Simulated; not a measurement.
**Eu$_{3}$Hg$_{6}$Cl: geometry relaxation (part 1 of 3)**

Eu$_{3}$Hg$_{6}$Cl (slab, 10 atoms in the cell), computed with DFT PBE, scalar-relativistic, plane waves, PAW, spin-polarised.

The input holds or restrains some coordinates. Forces given for the steps count only the free coordinates. It belongs to a series of runs on one base structure; here: Cl put at a hollow Hg-Eu-Hg site. Figures and captions count atoms from 1; the log counts them from 0 in places.

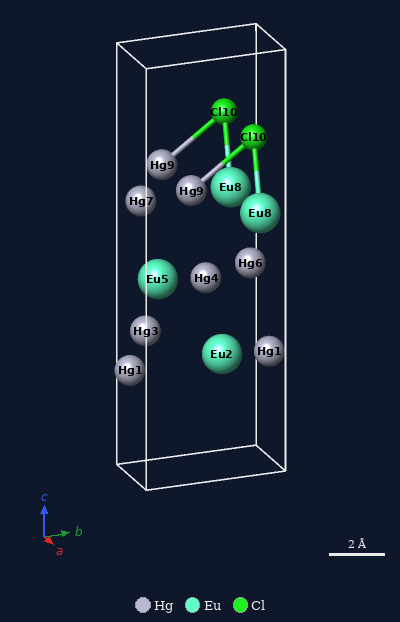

The input geometry (ball-and-stick view of the cell of the calculation, with the vacuum cut short, seen slightly off an axis; atoms are numbered from 1 in the order of the input). An atom can appear more than once, as a periodic image.

### The input
```yaml
crystal:
  lattice:
    - [5.0743029325, 0.0, 0.0]
    - [-2.5371514662, 5.7305613506, 0.0]
    - [0.0, 0.0, 25.5811557025]
  atoms:
    - { symbol: Hg, position: [0.4950239126, 0.9900478251, 0.3322758401] }
    - { symbol: Eu, position: [0.7940286951, 0.5880573901, 0.3506519664], spin: 7.63 }
    - { symbol: Hg, position: [0.0930334776, 0.1860669551, 0.3690280928] }
    - { symbol: Hg, position: [0.2890526076, 0.5781052152, 0.4425325983] }
    - { symbol: Eu, position: [0.5858048967, 0.1715625885, 0.4628893187], spin: -7.53 }
    - { symbol: Hg, position: [0.8854512798, 0.7711109081, 0.4809690633] }
    - { symbol: Hg, position: [0.078838198, 0.1561962188, 0.5574546996] }
    - { symbol: Eu, position: [0.3706399257, 0.74019912, 0.5720679025], spin: 7.58 }
    - { symbol: Hg, position: [0.6950821776, 0.3882356166, 0.5891810111] }
    - { symbol: Cl, position: [0.0481867671, 0.7615436518, 0.6689272127], spin: 1.0 }
basis:
  ecutwfc: 420
kpoints:
  mp_grid: { grid: [6, 5, 1] }
hamiltonian:
  xc: pbe
scf:
  occupations: { method: gaussian, width: 0.1 }
  lower_state_search: "off"
output:
  forces: true
  eigenvalues: true
  populations: true
magnetization:
  spin_polarized: true
relax:
  adjacent_minimum: "off"
  f_tol: 0.03
  max_steps: 70
  constraints: [{ sites: [0, 1, 2, 3] }]
efield:
  axis: 3
  dipole_correction: true
  ramp_width: 0.04
```

Machine: 8 threads of Arm Neoverse N1, 16 GiB of memory available, shared host.

Launch command:
```bash
dft run input.yaml --threads 8 --pin off --max-ram 14336MiB --backend cpu --events-out ev --progress --plain --runs-dir out
```

### Log
```
Eu: projections on atomic orbitals take those of the free atom [Kr 4d10] 4f7 5s2 5p6 5d0 6s2, of charge +0.00 (hamiltonian.pseudopotentials.projection_atoms); the dataset's partial waves leave at most 1.0e-3 of an orbital's norm unspanned inside its sphere
Engine: dft, aarch64-unknown-linux-gnu
Pseudopotentials: kind: paw
Pseudopotential: Hg, paw, valence charge 20, recommended cutoff 420 eV (normal), Hg.paw
Pseudopotential: Eu, paw, valence charge 17, recommended cutoff 420 eV (normal), Eu.paw
Pseudopotential: Cl, paw, valence charge 7, recommended cutoff 420 eV (normal), Cl.paw
Functional definition: PBE
  parameter kappa = 0.804
  parameter beta = 0.06672455060314922
  exchange = pbe_x(kappa = kappa, mu = beta*pi^2/3)
  correlation = pbe_c(beta = beta)
Crystal: 10 atoms, lattice volume = 743.864 Å³
Basis set: ecut = 420 eV, 14591 PW (Γ), exchange–correlation on 72×90×360 points (8 copies of the dense FFT grid, shifted against one another)
Bands: 122, of which v1, the nominal top of the filled ones, is band 89 counted from 1 (88 counted from 0)
Symmetry: 1 space group operations
k-points: 16 of 30 (time reversal used)
Non-local potential: Hg, projectors of the file, l = 0: 3, l = 1: 2, l = 2: 2, l = 3: 1
Non-local potential: Eu, projectors of the file, l = 0: 3, l = 1: 2, l = 2: 2, l = 3: 3
Non-local potential: Cl, projectors of the file, l = 0: 2, l = 1: 2, l = 2: 2
PAW form: soft (Blöchl's): semilocal exchange-correlation on the pseudo side does not see the compensation charge
PAW one-centre angular grid: Hg, 590 points (default); XC on 64 Gauss nodes
PAW one-centre angular grid: Eu, 590 points (default); XC on 64 Gauss nodes
PAW one-centre angular grid: Cl, 110 points (default); XC on 64 Gauss nodes
Initial density: superposition of atomic densities (neutral atoms: chi_scale 0, normalization atom)
Starting moments: Σ|m| = 23.74 μB on 4 of 10 sites
Initial wavefunctions: pseudopotential atomic-orbital guess
Functional: x = pbe(κ = 0.804, μ = 0.2195149727645171), c = pbe(β = 0.06672455060314922)
SCF iter   1: F=—  HF=-110261.888448 eV  |F-HF|=—  |Δ(HF+E_count)|=         —  Δρ=1.11e-1 (↑1.11e-1 ↓1.01e-1)  dr2=3.32e1  dr2_m=7.16e1  M=7.713 μB ∫|m|=22.301 μB  β_m=0.30  ethr=3.10e-3  p=0.000 e·Å  D=9.51e-7 V/Å  ΔV_dip=-0.00 eV  dr2_dipole=2.22e0  V_vac-E_F(+/−)=4.98/4.98 eV  ⟨swp⟩=7.8  Hψ=16865  notcnv=0  defer=72
efield: sawtooth ramp at fractional position 0.9806 (placed from the atoms, in the widest stretch of the axis that holds none; the zero of the levels goes with the place), width 0.0400; the density the first Hamiltonian is built on has a dipole p = 0.000 e·Å; the dipole correction subtracts the counter field D = 9.51e-7 V/Å, which shifts the + side's vacuum level by -0.00 eV against the − side's; the planar-averaged density in the ramp window peaks in size at 3.0e-6 e/Å³
preconditioner: auto → LDOS  [metal: Δε(μ)=0.005 eV  Ē_g=9.341 eV  σ=0.100 eV  W_gap=0.03  n_scr=118 (ndim 8)  ℏωp=15.2 eV  f_vac=0.585  D(μ)=13.73/eV (n_scr^D=72)]
spin=Collinear: LDOS preconditioning applied to the charge; magnetization (m = ρ↑ − ρ↓) channel mixes plain (no charge-response kernel on spin).
SCF iter   2: F=—  HF=-110264.195834 eV  |F-HF|=—  |Δ(HF+E_count)|=    2.31e0  Δρ=8.65e-2 (↑8.65e-2 ↓7.87e-2)  dr2=1.51e1  dr2_m=4.42e1  M=7.784 μB ∫|m|=22.750 μB  β_m=0.30  ethr=3.10e-3  p=-0.161 e·Å  D=-3.92e-2 V/Å  ΔV_dip=1.00 eV  dr2_dipole=7.11e-1  V_vac-E_F(+/−)=5.50/4.50 eV  ⟨swp⟩=2.6  Hψ=5565  notcnv=0  defer=484  κ⁻¹=1.0e0(r=1)
SCF iter   3: F=—  HF=-110264.099218 eV  |F-HF|=—  |Δ(HF+E_count)|=   9.66e-2  Δρ=5.82e-2 (↑5.74e-2 ↓5.82e-2)  dr2=6.17e0  dr2_m=2.18e1  M=7.803 μB ∫|m|=22.575 μB  β_m=0.30  ethr=3.10e-3  p=-0.433 e·Å  D=-1.05e-1 V/Å  ΔV_dip=2.69 eV  dr2_dipole=7.29e-2  V_vac-E_F(+/−)=6.43/3.74 eV  ⟨swp⟩=3.1  Hψ=7057  notcnv=0  defer=748  κ⁻¹=4.1e-2(r=2)
SCF iter   4: F=—  HF=-110265.418071 eV  |F-HF|=—  |Δ(HF+E_count)|=    1.32e0  Δρ=4.60e-2 (↑4.43e-2 ↓4.60e-2)  dr2=7.78e0  dr2_m=1.26e1  M=7.760 μB ∫|m|=22.465 μB  β_m=0.30  ethr=3.10e-3  p=-0.435 e·Å  D=-1.06e-1 V/Å  ΔV_dip=2.71 eV  dr2_dipole=1.32e-1  V_vac-E_F(+/−)=6.50/3.80 eV  ⟨swp⟩=2.0  Hψ=4609  notcnv=0  defer=763  κ⁻¹=5.1e-3(r=3)
SCF iter   5: F=—  HF=-110264.733905 eV  |F-HF|=—  |Δ(HF+E_count)|=   6.84e-1  Δρ=3.15e-2 (↑3.15e-2 ↓3.09e-2)  dr2=3.14e0  dr2_m=6.17e0  M=7.737 μB ∫|m|=22.242 μB  β_m=0.30  ethr=3.10e-3  p=-0.464 e·Å  D=-1.13e-1 V/Å  ΔV_dip=2.89 eV  dr2_dipole=2.13e-2  V_vac-E_F(+/−)=6.27/3.38 eV  ⟨swp⟩=3.9  Hψ=8777  notcnv=0  defer=806  κ⁻¹=7.8e-4(r=4)
SCF iter   6: F=—  HF=-110264.164921 eV  |F-HF|=—  |Δ(HF+E_count)|=   5.69e-1  Δρ=1.72e-2 (↑1.43e-2 ↓1.72e-2)  dr2=9.31e-1  dr2_m=1.51e0  M=7.448 μB ∫|m|=21.594 μB  β_m=0.30  ethr=1.76e-3  p=-0.532 e·Å  D=-1.29e-1 V/Å  ΔV_dip=3.31 eV  dr2_dipole=1.85e-1  V_vac-E_F(+/−)=6.18/2.87 eV  ⟨swp⟩=3.9  Hψ=6421  notcnv=0  defer=781  κ⁻¹=6.6e-4(r=5)
SCF iter   7: F=—  HF=-110264.352567 eV  |F-HF|=—  |Δ(HF+E_count)|=   1.88e-1  Δρ=1.73e-2 (↑1.73e-2 ↓1.57e-2)  dr2=8.56e-1  dr2_m=1.75e0  M=7.626 μB ∫|m|=21.941 μB  β_m=0.30  ethr=5.23e-4  p=-0.455 e·Å  D=-1.11e-1 V/Å  ΔV_dip=2.83 eV  dr2_dipole=9.24e-5  V_vac-E_F(+/−)=6.05/3.22 eV  ⟨swp⟩=2.4  Hψ=6825  notcnv=0  defer=778  κ⁻¹=5.3e-4(r=6)
SCF iter   8: F=—  HF=-110264.320878 eV  |F-HF|=—  |Δ(HF+E_count)|=   3.17e-2  Δρ=1.10e-2 (↑1.10e-2 ↓8.02e-3)  dr2=2.32e0  dr2_m=2.13e-1  M=7.195 μB ∫|m|=21.055 μB  β_m=0.30  ethr=4.81e-4  p=-0.441 e·Å  D=-1.07e-1 V/Å  ΔV_dip=2.75 eV  dr2_dipole=1.61e-1  V_vac-E_F(+/−)=5.81/3.06 eV  ⟨swp⟩=3.6  Hψ=6276  notcnv=0  defer=774  κ⁻¹=3.9e-4(r=7)
SCF iter   9: F=—  HF=-110264.340025 eV  |F-HF|=—  |Δ(HF+E_count)|=   1.91e-2  Δρ=1.08e-2 (↑1.08e-2 ↓7.97e-3)  dr2=2.78e0  dr2_m=1.21e-1  M=7.181 μB ∫|m|=20.968 μB  β_m=0.30  ethr=4.81e-4  p=-0.439 e·Å  D=-1.07e-1 V/Å  ΔV_dip=2.73 eV  dr2_dipole=1.91e-1  V_vac-E_F(+/−)=5.79/3.06 eV  ⟨swp⟩=1.2  Hψ=4523  notcnv=0  defer=768  κ⁻¹=4.5e-5(r=8)
SCF iter  10: F=—  HF=-110264.310157 eV  |F-HF|=—  |Δ(HF+E_count)|=   2.99e-2  Δρ=7.58e-3 (↑7.58e-3 ↓6.97e-3)  dr2=1.64e0  dr2_m=7.57e-2  M=7.223 μB ∫|m|=21.103 μB  β_m=0.30  ethr=4.81e-4  p=-0.441 e·Å  D=-1.07e-1 V/Å  ΔV_dip=2.74 eV  dr2_dipole=1.29e-1  V_vac-E_F(+/−)=5.84/3.09 eV  ⟨swp⟩=1.4  Hψ=3157  notcnv=0  defer=768  κ⁻¹=3.5e-5(r=8)
SCF iter  11: F=—  HF=-110264.607184 eV  |F-HF|=—  |Δ(HF+E_count)|=   2.97e-1  Δρ=2.56e-2 (↑2.32e-2 ↓2.56e-2)  dr2=1.66e1  dr2_m=1.18e0  M=7.384 μB ∫|m|=20.038 μB  β_m=0.30  ethr=4.81e-4  p=-0.455 e·Å  D=-1.11e-1 V/Å  ΔV_dip=2.83 eV  dr2_dipole=1.23e0  V_vac-E_F(+/−)=5.69/2.86 eV  ⟨swp⟩=2.4  Hψ=3534  notcnv=0  defer=768  κ⁻¹=7.2e-6(r=8)
SCF iter  12: F=—  HF=-110264.656069 eV  |F-HF|=—  |Δ(HF+E_count)|=   4.89e-2  Δρ=2.74e-2 (↑2.49e-2 ↓2.74e-2)  dr2=2.11e1  dr2_m=9.77e-1  M=7.371 μB ∫|m|=19.793 μB  β_m=0.30  ethr=4.81e-4  p=-0.453 e·Å  D=-1.10e-1 V/Å  ΔV_dip=2.82 eV  dr2_dipole=1.53e0  V_vac-E_F(+/−)=5.64/2.83 eV  ⟨swp⟩=1.3  Hψ=4535  notcnv=0  defer=761  κ⁻¹=7.2e-6(r=8)
SCF iter  13: F=—  HF=-110264.968044 eV  |F-HF|=—  |Δ(HF+E_count)|=   3.12e-1  Δρ=4.96e-2 (↑2.40e-2 ↓4.96e-2)  dr2=4.21e1  dr2_m=2.65e0  M=8.044 μB ∫|m|=19.093 μB  β_m=0.30  ethr=4.81e-4  p=-0.458 e·Å  D=-1.12e-1 V/Å  ΔV_dip=2.85 eV  dr2_dipole=1.92e0  V_vac-E_F(+/−)=5.53/2.68 eV  ⟨swp⟩=1.6  Hψ=3218  notcnv=0  defer=761  κ⁻¹=1.4e-5(r=8)
SCF iter  14: F=—  HF=-110264.138918 eV  |F-HF|=—  |Δ(HF+E_count)|=   8.29e-1  Δρ=1.56e-2 (↑1.56e-2 ↓1.18e-2)  dr2=3.58e0  dr2_m=6.77e-1  M=7.490 μB ∫|m|=20.787 μB  β_m=0.30  ethr=4.81e-4  p=-0.437 e·Å  D=-1.06e-1 V/Å  ΔV_dip=2.72 eV  dr2_dipole=2.43e-1  V_vac-E_F(+/−)=5.85/3.13 eV  ⟨swp⟩=2.5  Hψ=5923  notcnv=0  defer=754  κ⁻¹=1.1e-5(r=8)
SCF iter  15: F=—  HF=-110264.325442 eV  |F-HF|=—  |Δ(HF+E_count)|=   1.87e-1  Δρ=2.50e-2 (↑2.50e-2 ↓1.03e-2)  dr2=1.29e1  dr2_m=4.71e-1  M=6.888 μB ∫|m|=20.291 μB  β_m=1.20  ethr=4.81e-4  p=-0.447 e·Å  D=-1.09e-1 V/Å  ΔV_dip=2.78 eV  dr2_dipole=1.40e0  V_vac-E_F(+/−)=5.79/3.01 eV  ⟨swp⟩=2.5  Hψ=3393  notcnv=0  defer=754
Mixer restart at iter 15: flushing history
spin-set hold released at iteration 15 (site moments' squared step at or under half its running peak, from the soft ceiling on): the magnetisation degrees of freedom join the quasi-Newton model from the next iteration; the mixer history was flushed
SCF iter  16: F=—  HF=-110264.044724 eV  |F-HF|=—  |Δ(HF+E_count)|=   2.81e-1  Δρ=1.64e-2 (↑1.34e-2 ↓1.64e-2)  dr2=9.37e0  dr2_m=1.61e-1  M=6.625 μB ∫|m|=20.612 μB  β_m=0.42  ethr=4.81e-4  p=-0.445 e·Å  D=-1.08e-1 V/Å  ΔV_dip=2.77 eV  dr2_dipole=1.07e0  V_vac-E_F(+/−)=5.84/3.07 eV  ⟨swp⟩=2.5  Hψ=5957  notcnv=0  defer=756
density mixer auto → msr1: a metal under ldos (density of states about μ 1.98 of a free-electron gas's, 118 screened modes)
SCF iter  17: F=—  HF=-110263.980070 eV  |F-HF|=—  |Δ(HF+E_count)|=   6.47e-2  Δρ=1.75e-2 (↑2.91e-3 ↓1.75e-2)  dr2=4.84e0  dr2_m=3.86e-1  M=6.720 μB ∫|m|=20.885 μB  β_m=0.62  ethr=4.81e-4  p=-0.441 e·Å  D=-1.07e-1 V/Å  ΔV_dip=2.74 eV  dr2_dipole=5.46e-1  V_vac-E_F(+/−)=5.90/3.15 eV  ⟨swp⟩=1.9  Hψ=4063  notcnv=0  defer=756
SCF iter  18: F=—  HF=-110264.246486 eV  |F-HF|=—  |Δ(HF+E_count)|=   2.66e-1  Δρ=1.19e-2 (↑9.04e-3 ↓1.19e-2)  dr2=3.91e-1  dr2_m=6.57e-1  M=7.010 μB ∫|m|=21.324 μB  β_m=0.59  ethr=4.81e-4  p=-0.436 e·Å  D=-1.06e-1 V/Å  ΔV_dip=2.71 eV  dr2_dipole=1.61e-3  V_vac-E_F(+/−)=5.98/3.26 eV  ⟨swp⟩=2.5  Hψ=5523  notcnv=0  defer=756
SCF iter  19: F=—  HF=-110264.332412 eV  |F-HF|=—  |Δ(HF+E_count)|=   8.59e-2  Δρ=9.91e-3 (↑3.83e-3 ↓9.91e-3)  dr2=4.11e-1  dr2_m=2.84e-1  M=7.183 μB ∫|m|=21.488 μB  β_m=0.79  ethr=2.20e-4  p=-0.434 e·Å  D=-1.06e-1 V/Å  ΔV_dip=2.70 eV  dr2_dipole=2.58e-3  V_vac-E_F(+/−)=6.02/3.32 eV  ⟨swp⟩=2.2  Hψ=6797  notcnv=0  defer=766
SCF iter  20: F=—  HF=-110265.200723 eV  |F-HF|=—  |Δ(HF+E_count)|=   8.68e-1  Δρ=8.76e-2 (↑7.12e-3 ↓8.76e-2)  dr2=6.77e1  dr2_m=1.31e1  M=9.629 μB ∫|m|=19.054 μB  β_m=0.45  ethr=2.20e-4  p=-0.434 e·Å  D=-1.06e-1 V/Å  ΔV_dip=2.70 eV  dr2_dipole=9.11e-2  V_vac-E_F(+/−)=5.59/2.88 eV  ⟨swp⟩=3.7  Hψ=6015  notcnv=0  defer=766  recentre
SCF iter  21: F=—  HF=-110264.375398 eV  |F-HF|=—  |Δ(HF+E_count)|=   8.25e-1  Δρ=1.20e-2 (↑1.20e-2 ↓6.99e-3)  dr2=1.81e0  dr2_m=3.45e-1  M=6.805 μB ∫|m|=21.156 μB  β_m=0.34  ethr=2.20e-4  p=-0.434 e·Å  D=-1.06e-1 V/Å  ΔV_dip=2.70 eV  dr2_dipole=9.66e-2  V_vac-E_F(+/−)=5.98/3.29 eV  ⟨swp⟩=2.7  Hψ=7079  notcnv=0  defer=754
SCF iter  22: F=—  HF=-110264.339919 eV  |F-HF|=—  |Δ(HF+E_count)|=   3.55e-2  Δρ=6.04e-3 (↑4.64e-4 ↓6.04e-3)  dr2=3.25e-1  dr2_m=6.12e-2  M=7.114 μB ∫|m|=21.423 μB  β_m=0.39  ethr=2.20e-4  p=-0.433 e·Å  D=-1.05e-1 V/Å  ΔV_dip=2.69 eV  dr2_dipole=2.21e-3  V_vac-E_F(+/−)=6.02/3.33 eV  ⟨swp⟩=1.8  Hψ=4043  notcnv=0  defer=751
SCF iter  23: F=—  HF=-110264.328104 eV  |F-HF|=—  |Δ(HF+E_count)|=   1.18e-2  Δρ=5.06e-3 (↑3.71e-4 ↓5.06e-3)  dr2=2.43e-1  dr2_m=4.39e-2  M=7.136 μB ∫|m|=21.427 μB  β_m=0.37  ethr=1.82e-4  p=-0.433 e·Å  D=-1.05e-1 V/Å  ΔV_dip=2.70 eV  dr2_dipole=2.16e-3  V_vac-E_F(+/−)=6.02/3.33 eV  ⟨swp⟩=1.0  Hψ=3796  notcnv=0  defer=751
SCF iter  24: F=—  HF=-110264.319905 eV  |F-HF|=—  |Δ(HF+E_count)|=   8.20e-3  Δρ=4.34e-3 (↑3.47e-4 ↓4.34e-3)  dr2=1.83e-1  dr2_m=3.34e-2  M=7.149 μB ∫|m|=21.424 μB  β_m=0.26  ethr=1.36e-4  p=-0.434 e·Å  D=-1.05e-1 V/Å  ΔV_dip=2.70 eV  dr2_dipole=1.70e-3  V_vac-E_F(+/−)=6.02/3.32 eV  ⟨swp⟩=1.0  Hψ=3138  notcnv=0  defer=751
SCF iter  25: F=—  HF=-110264.311883 eV  |F-HF|=—  |Δ(HF+E_count)|=   8.02e-3  Δρ=3.57e-3 (↑3.36e-4 ↓3.57e-3)  dr2=1.25e-1  dr2_m=2.31e-2  M=7.165 μB ∫|m|=21.419 μB  β_m=0.17  ethr=1.03e-4  p=-0.434 e·Å  D=-1.05e-1 V/Å  ΔV_dip=2.70 eV  dr2_dipole=1.33e-3  V_vac-E_F(+/−)=6.02/3.32 eV  ⟨swp⟩=1.0  Hψ=3854  notcnv=0  defer=751
SCF iter  26: F=—  HF=-110264.301788 eV  |F-HF|=—  |Δ(HF+E_count)|=   1.01e-2  Δρ=2.17e-3 (↑2.96e-4 ↓2.17e-3)  dr2=4.81e-2  dr2_m=9.24e-3  M=7.197 μB ∫|m|=21.405 μB  β_m=0.13  ethr=7.04e-5  p=-0.434 e·Å  D=-1.06e-1 V/Å  ΔV_dip=2.70 eV  dr2_dipole=8.26e-4  V_vac-E_F(+/−)=6.01/3.31 eV  ⟨swp⟩=1.4  Hψ=3205  notcnv=0  defer=751
SCF iter  27: F=—  HF=-110264.298430 eV  |F-HF|=—  |Δ(HF+E_count)|=   3.36e-3  Δρ=1.25e-3 (↑2.95e-4 ↓1.25e-3)  dr2=1.74e-2  dr2_m=3.57e-3  M=7.221 μB ∫|m|=21.394 μB  β_m=0.14  ethr=2.70e-5  p=-0.434 e·Å  D=-1.06e-1 V/Å  ΔV_dip=2.70 eV  dr2_dipole=5.18e-4  V_vac-E_F(+/−)=6.01/3.31 eV  ⟨swp⟩=1.3  Hψ=3182  notcnv=0  defer=751
SCF iter  28: F=—  HF=-110264.297085 eV  |F-HF|=—  |Δ(HF+E_count)|=   1.35e-3  Δρ=2.38e-4 (↑2.38e-4 ↓2.35e-4)  dr2=1.40e-3  dr2_m=2.61e-4  M=7.252 μB ∫|m|=21.379 μB  β_m=0.27  ethr=9.76e-6  p=-0.434 e·Å  D=-1.06e-1 V/Å  ΔV_dip=2.70 eV  dr2_dipole=1.58e-4  V_vac-E_F(+/−)=6.00/3.30 eV  ⟨swp⟩=1.5  Hψ=3957  notcnv=0  defer=751
SCF iter  29: F=—  HF=-110264.297287 eV  |F-HF|=—  |Δ(HF+E_count)|=   2.02e-4  Δρ=6.07e-4 (↑1.55e-4 ↓6.07e-4)  dr2=2.53e-3  dr2_m=9.36e-4  M=7.246 μB ∫|m|=21.388 μB  β_m=0.27  ethr=7.86e-7  p=-0.434 e·Å  D=-1.06e-1 V/Å  ΔV_dip=2.70 eV  dr2_dipole=4.63e-5  V_vac-E_F(+/−)=6.00/3.30 eV  ⟨swp⟩=2.0  Hψ=5044  notcnv=0  defer=751
SCF iter  30: F=—  HF=-110264.297303 eV  |F-HF|=—  |Δ(HF+E_count)|=   1.60e-5  Δρ=4.66e-4 (↑1.16e-4 ↓4.66e-4)  dr2=2.80e-3  dr2_m=2.76e-4  M=7.278 μB ∫|m|=21.376 μB  β_m=0.24  ethr=7.86e-7  p=-0.434 e·Å  D=-1.06e-1 V/Å  ΔV_dip=2.70 eV  dr2_dipole=4.31e-6  V_vac-E_F(+/−)=6.00/3.30 eV  ⟨swp⟩=2.0  Hψ=5267  notcnv=0  defer=751
SCF iter  31: F=—  HF=-110264.297132 eV  |F-HF|=—  |Δ(HF+E_count)|=   1.71e-4  Δρ=7.52e-5 (↑7.52e-5 ↓4.64e-5)  dr2=5.46e-5  dr2_m=1.77e-5  M=7.265 μB ∫|m|=21.384 μB  β_m=0.20  ethr=7.86e-7  p=-0.434 e·Å  D=-1.06e-1 V/Å  ΔV_dip=2.70 eV  dr2_dipole=1.23e-7  V_vac-E_F(+/−)=6.00/3.30 eV  ⟨swp⟩=2.0  Hψ=4354  notcnv=0  defer=756
SCF iter  32: F=-110264.297147 eV  HF=-110264.297146 eV  |F-HF|=1.90e-7  |Δ(HF+E_count)|=   1.44e-5  Δρ=5.09e-5 (↑3.75e-5 ↓5.09e-5)  dr2=7.14e-6  dr2_m=1.19e-5  M=7.265 μB ∫|m|=21.386 μB  ethr=1.26e-8  p=-0.434 e·Å  D=-1.06e-1 V/Å  ΔV_dip=2.70 eV  dr2_dipole=3.40e-7  V_vac-E_F(+/−)=6.00/3.30 eV  ⟨swp⟩=15.2  Hψ=25980  notcnv=0
SCF 1 converged in 32 iterations: F = -110264.297147 eV  dr2 = 7.14e-6
  greatest PAW one-centre occupation: 1.000 electrons in one spin orbital (limit 2), on the Eu atom at site 1 (counted from 0), in its partial waves of l = 0
```

The PBE relaxation behind this (10 atoms in its input) took 15 min of wall time on 8 threads of Arm Neoverse N1. The machine was shared, and the program was a development build.
